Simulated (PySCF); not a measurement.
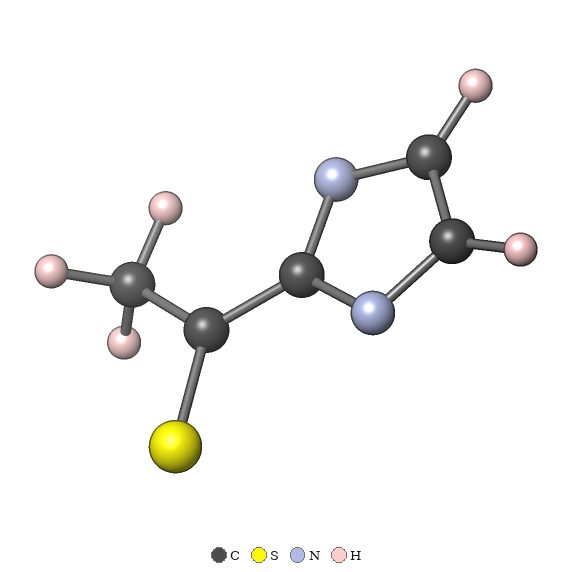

The species is neutral and a spin doublet. The geometry was computed by an optimisation with GFN2-xTB. No frequency run is at hand to confirm it as a minimum. Properties computed with UKS B3LYP, pcH-1 on C H N S, non-relativistic (PySCF 2.14.0).

What does the calculation give?

The species is C5H5N2S.
- ⟨S²⟩ of the determinant: 0.789
- isotropic g value: 1.89508

The run warned: orbitally degenerate or nearly so: second-order g, spin-orbit hyperfine and D do not apply.

Cost: the PySCF run behind this (13 atoms in its input) needed 68 s (wall time) on one thread of Arm Neoverse V1, with a peak memory of 0.98 GiB. The host was shared, so the time is rough.
